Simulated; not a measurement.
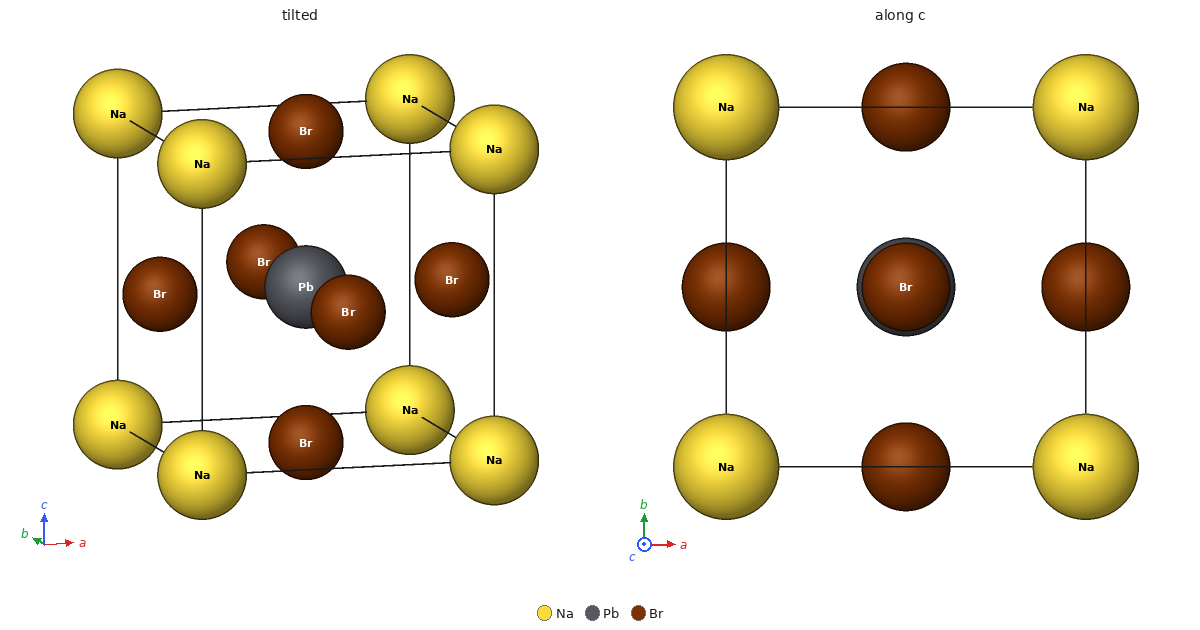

The structure above is drawn in spheres-only style and viewed slightly off an axis and along the c axis. The parallelepiped is the conventional unit cell.

NaPbBr$_{3}$, space group P4/mmm (No. 123), a = 5.733 Å, b = 5.733 Å, c = 5.955 Å, α = 90.00°, β = 90.00°, γ = 90.00°. The cell started as a structure type filled with these elements by a generator (whether the compound takes this form wasn't checked). The cell was then strained or its atoms displaced on purpose. It went into a calculation with the program.

This one geometry was computed with an electronic-structure code (DFT, plane waves, PAW) at three levels of theory: HSE06, PBE and r2SCAN. It was relaxed with r2SCAN and then strained.

**How does the band gap change with the level of theory?**

PBE: a gap of 1.20 eV, indirect; r2SCAN: a gap of 1.56 eV, direct; HSE06: a gap of 1.78 eV, direct.

**Collect the results in a table.**

| level | cutoff (eV) | k-mesh of the run's cell | gap (eV) | pressure (GPa) |
| --- | --- | --- | --- | --- |
| HSE06 | 420 | 4×4×4 | 1.78 | 1.4 |
| PBE | 420 | 4×4×4 | 1.20 | 1.8 |
| r2SCAN | 500 | 4×4×4 | 1.56 | 1.3 |

Gaps are taken on the k-mesh, the band path or extra points of each run.

Wall times with 5 atoms in the input: PBE single point, 4 s; r2SCAN single point, 9.4 s; HSE06 single point, 2.4 min. They ran on 4 threads of Arm Neoverse N1. The times give a sense of scale, and aren't a controlled comparison. The hosts were shared, so the times are rough. The program was a development build.
